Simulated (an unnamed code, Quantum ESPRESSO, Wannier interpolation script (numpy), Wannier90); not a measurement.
# Berry curvature and Hall response of 1T CrSe2 monolayer, part 2 of 3

How large a transverse current does the Berry curvature of 1T CrSe2 monolayer drive, and how does it follow the filling?

Quantum ESPRESSO and Wannier90; PBE, plane waves, spinors with spin–orbit coupling; Wannier interpolation.

So far. Step 4 (Self-consistent run): The run ends ferromagnetic, in the typed pattern.

**8. Wannier90**

Level of this step: PBE plane-wave DFT on spinors with spin-orbit coupling, PseudoDojo norm-conserving fully relativistic potentials; Wannier functions (Wannier90).

The subspace is chosen for smoothness across the zone with the frozen states kept; with no localisation steps the functions are the projections of the trial orbitals on that subspace.

Input file w.win:

```
num_wann = 28
num_bands = 94
exclude_bands = 1-28
dis_win_max = 21.48
dis_froz_max = 3.35
dis_num_iter = 100
dis_conv_tol = 1e-7
dis_mix_ratio = 0.8
num_iter = 0
conv_tol = 1e-6
conv_window = 4
num_print_cycles = 50
guiding_centres = true
spinors = true
spn_formatted = true
write_u_matrices = true
begin projections
f=-0.000000,0.000000,0.500000:s;d
f=0.333333,0.666667,0.593343:s;p
f=0.666667,0.333333,0.406657:s;p
end projections
begin unit_cell_cart
ang
 3.45365304 -0.00000000 0.00000000
 -1.72682652 2.99095127 -0.00000000
 0.00000000 0.00000000 15.99000000
end unit_cell_cart
begin atoms_frac
Cr -0.00000000 0.00000000 0.50000000
Se 0.33333333 0.66666667 0.59334276
Se 0.66666667 0.33333333 0.40665724
end atoms_frac
mp_grid = 5 5 1
begin kpoints
 0.0000000000 0.0000000000 0.0000000000
 0.0000000000 0.2000000000 0.0000000000
 0.0000000000 0.4000000000 0.0000000000
 ... (the rest of the uniform mesh)
end kpoints
```

Started as:

```sh
$ OMP_NUM_THREADS=1 mpirun -n 4 wannier90.x w > wannier90.out
```

Output:

```text
[excerpt: banners, tables of k-points and intermediate centres left out]
                                    SYSTEM
                                    ------
                              Lattice Vectors (Ang)
                    a_1     3.453653  -0.000000   0.000000
                    a_2    -1.726827   2.990951  -0.000000
                    a_3     0.000000   0.000000  15.990000
                   Unit Cell Volume:     165.17203  (Ang^3)
                        Reciprocal-Space Vectors (Ang^-1)
                    b_1     1.819287   1.050366  -0.000000
                    b_2     0.000000   2.100731  -0.000000
                    b_3     0.000000   0.000000   0.392945
 *----------------------------------------------------------------------------*
 |   Site       Fractional Coordinate          Cartesian Coordinate (Ang)     |
 +----------------------------------------------------------------------------+
 | cr   1   0.00000   0.00000   0.50000   |    0.00000   0.00000   7.99500    |
 | se   1   0.33333   0.66667   0.59334   |   -0.00000   1.99397   9.48755    |
 | se   2   0.66667   0.33333   0.40666   |    1.72683   0.99698   6.50245    |
 *----------------------------------------------------------------------------*
                                ------------
                                K-POINT GRID
                                ------------
             Grid size =  5 x  5 x  1      Total points =   25
 *---------------------------------- MAIN ------------------------------------*
 |  Number of Wannier Functions               :                28             |
 |  Number of Objective Wannier Functions     :                28             |
[... cut ...]
 | Iter  Delta Spread     RMS Gradient      Spread (Ang^2)  |<-- CONV
 +--------------------------------------------------------------------+<-- CONV
 Initial State
      0     0.401E+02     0.0000000000       40.1400165828  <-- CONV
 Final State
  WF centre and spread    1  ( -0.000000, -0.000000,  7.995000 )     2.26575870
  WF centre and spread    2  ( -0.000000,  0.000000,  7.995000 )     2.46663600
  WF centre and spread    3  (  0.000000,  0.000000,  7.995000 )     0.73419216
  WF centre and spread    4  (  0.000000, -0.000000,  7.995000 )     1.06034520
  WF centre and spread    5  ( -0.000000, -0.000000,  7.995000 )     0.74596511
  WF centre and spread    6  ( -0.000000,  0.000000,  7.995000 )     0.90560653
  WF centre and spread    7  ( -0.000000,  0.000000,  7.995000 )     0.74596418
  WF centre and spread    8  ( -0.000000,  0.000000,  7.995000 )     0.90560543
  WF centre and spread    9  (  0.000000,  0.000000,  7.995000 )     0.74576733
  WF centre and spread   10  (  0.000000,  0.000000,  7.995000 )     0.96319623
  WF centre and spread   11  (  0.000000,  0.000000,  7.995000 )     0.74576733
  WF centre and spread   12  ( -0.000000, -0.000000,  7.995000 )     0.96319595
  WF centre and spread   13  ( -0.000016,  1.993977,  9.468719 )     1.14056829
  WF centre and spread   14  ( -0.000016,  1.993977,  9.469673 )     1.12987029
  WF centre and spread   15  ( -0.000000,  1.993968,  9.485062 )     1.97037006
  WF centre and spread   16  ( -0.000000,  1.993968,  9.507649 )     1.84519878
  WF centre and spread   17  (  0.000017,  1.995384,  9.443734 )     1.87766275
  WF centre and spread   18  (  0.000016,  1.989824,  9.459745 )     1.80231857
  WF centre and spread   19  ( -0.000000,  1.992505,  9.443733 )     1.87767864
  WF centre and spread   20  ( -0.000000,  1.998252,  9.459744 )     1.80234109
  WF centre and spread   21  (  1.726843,  0.996974,  6.521281 )     1.14056822
  WF centre and spread   22  (  1.726843,  0.996975,  6.520327 )     1.12987029
  WF centre and spread   23  (  1.726827,  0.996984,  6.504938 )     1.97036997
  WF centre and spread   24  (  1.726827,  0.996984,  6.482351 )     1.84519879
  WF centre and spread   25  (  1.726810,  0.995567,  6.546266 )     1.87766267
  WF centre and spread   26  (  1.726810,  1.001127,  6.530255 )     1.80231855
  WF centre and spread   27  (  1.726827,  0.998447,  6.546267 )     1.87767837
  WF centre and spread   28  (  1.726827,  0.992699,  6.530256 )     1.80234113
  Sum of centres and spreads ( 13.814612, 23.927610,223.860000 )    40.14001659
         Spreads (Ang^2)       Omega I      =    30.016402951
        ================       Omega D      =     0.056928403
                               Omega OD     =    10.066685228
    Final Spread (Ang^2)       Omega Total  =    40.140016583
 Writing checkpoint file w.chk... done
 *---------------------------------------------------------------------------*
 |                               PLOTTING                                    |
 *---------------------------------------------------------------------------*
 All done: wannier90 exiting
```

This step gave:

| Quantity | Value |
| --- | --- |
| gauge-invariant spread | 30.02 Å² |
| diagonal spread | 0.05693 Å² |
| off-diagonal spread | 10.07 Å² |
| total spread | 40.14 Å² |

**9. Check of the interpolation**

Before any sum the model is held against the path.

Input file w.win:

```
(the same file with)
geninterp = true
```

Started as:

```sh
$ OMP_NUM_THREADS=1 postw90.x w > geninterp.out
```

Output:

```text
[excerpt: banners, tables of k-points and intermediate centres left out]
                                    SYSTEM
                                    ------
                              Lattice Vectors (Ang)
                    a_1     3.453653  -0.000000   0.000000
                    a_2    -1.726827   2.990951  -0.000000
                    a_3     0.000000   0.000000  15.990000
                   Unit Cell Volume:     165.17203  (Ang^3)
                        Reciprocal-Space Vectors (Ang^-1)
                    b_1     1.819287   1.050366  -0.000000
                    b_2     0.000000   2.100731  -0.000000
                    b_3     0.000000   0.000000   0.392945
 *----------------------------------------------------------------------------*
 |   Site       Fractional Coordinate          Cartesian Coordinate (Ang)     |
 +----------------------------------------------------------------------------+
 | cr   1   0.00000   0.00000   0.50000   |    0.00000   0.00000   7.99500    |
 | se   1   0.33333   0.66667   0.59334   |   -0.00000   1.99397   9.48755    |
 | se   2   0.66667   0.33333   0.40666   |    1.72683   0.99698   6.50245    |
 *----------------------------------------------------------------------------*
 *-------------------------------- POSTW90 -----------------------------------*
 |  Number of Wannier Functions               :                28             |
 |  Number of electrons per state             :                 1             |
 |  Scissor shift applied to conduction bands :             0.000             |
 |  Number of valence bands                   :       not defined             |
 |  Fermi energy (eV)                         :             0.000             |
 |  Output verbosity (1=low, 5=high)          :                 1             |
[... cut ...]
 *----------------------------------------------------------------------------*
 *----------------------------------------------------------------------------*
 *------------------------Generic Band Interpolation--------------------------*
 |  Compute Properties at given k-points      :                 T             |
 |  Calculate band gradients                  :                 F             |
 |  Write data into a single file             :                 T             |
 *----------------------------------------------------------------------------*
 *---------------------------------- K-MESH ----------------------------------*
 +----------------------------------------------------------------------------+
 |                    Distance to Nearest-Neighbour Shells                    |
 |                    ------------------------------------                    |
 |          Shell             Distance (Ang^-1)          Multiplicity         |
 |          -----             -----------------          ------------         |
 +----------------------------------------------------------------------------+
 | The b-vectors are chosen automatically                                     |
 | The following shells are used:                       1,  2                 |
 +----------------------------------------------------------------------------+
 |                        Shell   # Nearest-Neighbours                        |
 |                        -----   --------------------                        |
 |                          1               2                                 |
 |                          2               6                                 |
 +----------------------------------------------------------------------------+
 | Completeness relation is fully satisfied [Eq. (B1), PRB 56, 12847 (1997)]  |
 +----------------------------------------------------------------------------+
 |                  b_k Vectors (Ang^-1) and Weights (Ang^2)                  |
 |                  ----------------------------------------                  |
 |            No.         b_k(x)      b_k(y)      b_k(z)        w_b           |
 |            ---        --------------------------------     --------        |
 +----------------------------------------------------------------------------+
 |                           b_k Directions (Ang^-1)                          |
 |                           -----------------------                          |
 |            No.           x           y           z                         |
 |            ---        --------------------------------                     |
 +----------------------------------------------------------------------------+
 Reading restart information from file w.chk :
 written on   at 23:25:55 ... done
 *---------------------------------------------------------------------------*
 |                      Generic Band Interpolation routines                  |
 *---------------------------------------------------------------------------*
 |                                All done.                                  |
 *---------------------------------------------------------------------------*
 *===========================================================================*
 *===========================================================================*
 All done: postw90 exiting
```

Wannier model against the run's bands. Electronic bands along the path, in eV, zero at the Fermi level; # counts the bands kept:

```
point    #11    #12    #13    #14    #15   #16   #17   #18
    Γ  -0.73   0.58   0.80   0.91   1.12  1.48  1.48  1.81
    M  -1.25  -0.98  -0.86  -0.64  -0.31  0.94  2.33  2.47
    K  -1.94  -1.91  -0.77  -0.25  -0.20  1.91  1.95  2.17
    Γ  -0.73   0.58   0.80   0.91   1.12  1.48  1.48  1.81
```

The same for DFT:

```
point    #11    #12    #13    #14    #15   #16   #17   #18
    Γ  -0.73   0.58   0.80   0.91   1.12  1.48  1.48  1.81
    M  -1.25  -0.99  -0.89  -0.64  -0.30  0.94  2.33  2.51
    K  -1.94  -1.91  -0.76  -0.25  -0.19  1.88  1.91  2.18
    Γ  -0.73   0.58   0.80   0.91   1.12  1.48  1.48  1.81
```

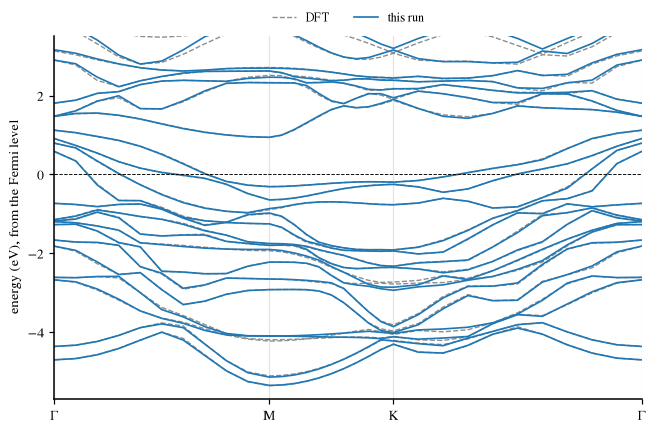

Electronic bands along the path; dashed: DFT.

This step gave:

- miss along the path near the Fermi energy, r.m.s.: 0.0093 eV
- miss along the path near the Fermi energy, largest: 0.0402 eV

**10. Hall conductivity by postw90**

postw90 sums the same curvature point by point at zero temperature, here on a coarse mesh as a check of size and sign.

Input file w.win:

```
(the same file with)
berry = true
berry_task = ahc
berry_kmesh = 55 55 1
berry_curv_adpt_kmesh = 3
berry_curv_adpt_kmesh_thresh = 100
fermi_energy_min = -0.6521
fermi_energy_max = 1.3479
fermi_energy_step = 0.1
```

Started as:

```sh
$ OMP_NUM_THREADS=1 mpirun -n 4 postw90.x w > ahc.out
```

Output:

```text
[excerpt: banners, tables of k-points and intermediate centres left out]
                                    SYSTEM
                                    ------
                              Lattice Vectors (Ang)
                    a_1     3.453653  -0.000000   0.000000
                    a_2    -1.726827   2.990951  -0.000000
                    a_3     0.000000   0.000000  15.990000
                   Unit Cell Volume:     165.17203  (Ang^3)
                        Reciprocal-Space Vectors (Ang^-1)
                    b_1     1.819287   1.050366  -0.000000
                    b_2     0.000000   2.100731  -0.000000
                    b_3     0.000000   0.000000   0.392945
 *----------------------------------------------------------------------------*
 |   Site       Fractional Coordinate          Cartesian Coordinate (Ang)     |
 +----------------------------------------------------------------------------+
 | cr   1   0.00000   0.00000   0.50000   |    0.00000   0.00000   7.99500    |
 | se   1   0.33333   0.66667   0.59334   |   -0.00000   1.99397   9.48755    |
 | se   2   0.66667   0.33333   0.40666   |    1.72683   0.99698   6.50245    |
 *----------------------------------------------------------------------------*
 *-------------------------------- POSTW90 -----------------------------------*
 |  Number of Wannier Functions               :                28             |
 |  Number of electrons per state             :                 1             |
 |  Scissor shift applied to conduction bands :             0.000             |
 |  Number of valence bands                   :       not defined             |
 |  Fermi energy     :      21 steps from   -0.652 to    1.348 eV             |
 |  Output verbosity (1=low, 5=high)          :                 1             |
[... cut ...]
 ==========     0.0045    -0.1226   266.1205
 Fermi energy (ev):    0.3479
  Points triggering refinement:    0( 0.00%)
 AHC (S/cm)       x          y          z
 ==========    -0.0121    -0.0601   146.5040
 Fermi energy (ev):    0.4479
  Points triggering refinement:    0( 0.00%)
 AHC (S/cm)       x          y          z
 ==========    -0.0107    -0.0719    96.5448
 Fermi energy (ev):    0.5479
  Points triggering refinement:    0( 0.00%)
 AHC (S/cm)       x          y          z
 ==========     0.0245    -0.1800    92.8789
 Fermi energy (ev):    0.6479
  Points triggering refinement:    0( 0.00%)
 AHC (S/cm)       x          y          z
 ==========     0.0241    -0.2733    92.7426
 Fermi energy (ev):    0.7479
  Points triggering refinement:    0( 0.00%)
 AHC (S/cm)       x          y          z
 ==========     0.0190    -0.2330    76.0014
 Fermi energy (ev):    0.8479
  Points triggering refinement:    0( 0.00%)
 AHC (S/cm)       x          y          z
 ==========     0.0224    -0.1716    18.3165
 Fermi energy (ev):    0.9479
  Points triggering refinement:    0( 0.00%)
 AHC (S/cm)       x          y          z
 ==========     0.0074    -0.1045   -60.6650
 Fermi energy (ev):    1.0479
  Points triggering refinement:    0( 0.00%)
 AHC (S/cm)       x          y          z
 ==========     0.0121    -0.0163  -140.8255
 Fermi energy (ev):    1.1479
  Points triggering refinement:    0( 0.00%)
 AHC (S/cm)       x          y          z
 ==========    -0.0097     0.1809  -160.3854
 Fermi energy (ev):    1.2479
  Points triggering refinement:    0( 0.00%)
 AHC (S/cm)       x          y          z
 ==========    -0.0117     0.2387  -127.1052
 Fermi energy (ev):    1.3479
  Points triggering refinement:    0( 0.00%)
 AHC (S/cm)       x          y          z
 ==========    -0.0078     0.2711   -51.5284
 *===========================================================================*
 *===========================================================================*
 All done: postw90 exiting
```

T = 0 K, mesh [55, 55, 1]. Anomalous Hall conductivity, xy against shift of the Fermi energy, zero at the Fermi energy typed for the model:

```
shift of the Fermi energy (eV)  anomalous Hall conductivity, xy (e²/h)
                        -1.000                                  -0.453
                        -0.900                                  -0.885
                        -0.800                                  -0.227
                        -0.700                                  -0.006
                        -0.600                                   0.639
                        -0.500                                    0.65
                        -0.400                                   0.481
                        -0.300                                   0.414
                        -0.200                                   0.409
                        -0.100                                    1.10
                         0.000                                   0.605
                         0.100                                   0.398
                         0.200                                   0.383
                         0.300                                   0.383
                         0.400                                   0.314
                         0.500                                   0.076
                         0.600                                  -0.251
                         0.700                                  -0.581
                         0.800                                  -0.662
                         0.900                                  -0.525
                         1.000                                  -0.213
```

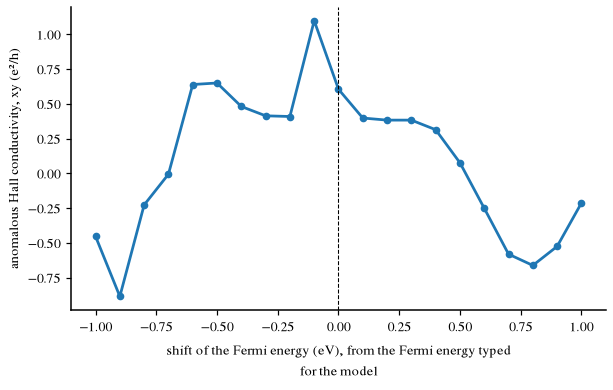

Anomalous Hall conductivity, xy against shift of the Fermi energy.

The scan is centred on the Fermi energy typed for the model. At zero temperature and on this coarse mesh it is a rough check: at zero shift it gives 0.605 against 0.707 from the script's dense sum, whose Fermi energy is moved by -21 meV.

(Part 2 of 3 ends here.)

[Logs and program files are shortened in this print: banners, set-up blocks, solver, clock and traceback lines can be left out without a mark of their own.]

[Logs are printed without paths, hosts, clocks, repeated set-up lines and the standing remarks that a program may print on its own settings, such as how far it seeks lower states.]

[Hosts, paths, dates, database ids (printed as entryN), source tags and the programs' standing remarks are cut or masked in the printed files.]

[Where a cell is said to come from a database of computed structures, the database is the Materials Project.]

[Lattice constants of own cells that a recipe calls measured were typed without a cited source.]

[This study's Quantum ESPRESSO runs used version 7.5.]
